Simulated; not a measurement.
# Band structure of 1T-SiSe₂ monolayer

1T-SiSe₂ monolayer, with a = 3.474 Å in the plane. These bands were calculated with the PBE functional (a plane-wave cutoff of 420 eV and 18 × 18 × 1 k-points). Zero is the top of the valence band.

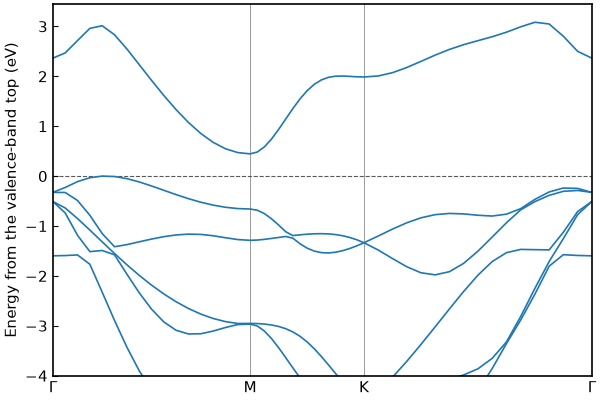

Along this path the valence-band top lies between Γ and M (about 25 % of the way from Γ) and the conduction-band bottom at M. The gap between them is 0.45 eV and indirect; the smallest vertical gap is 1.11 eV, at M. Gaps from PBE tend to fall short of measured ones, often by a third or more. The run leaves out spin–orbit coupling, which splits some of these bands by up to a few tenths of an eV.

Measured cost: 15 s on 2 threads of Arm Neoverse V1, shared host (SCF, bands and DOS, PBE-D3(BJ), SiSe2, 3 atoms, k-mesh 18×18×1, cutoff 420 eV).
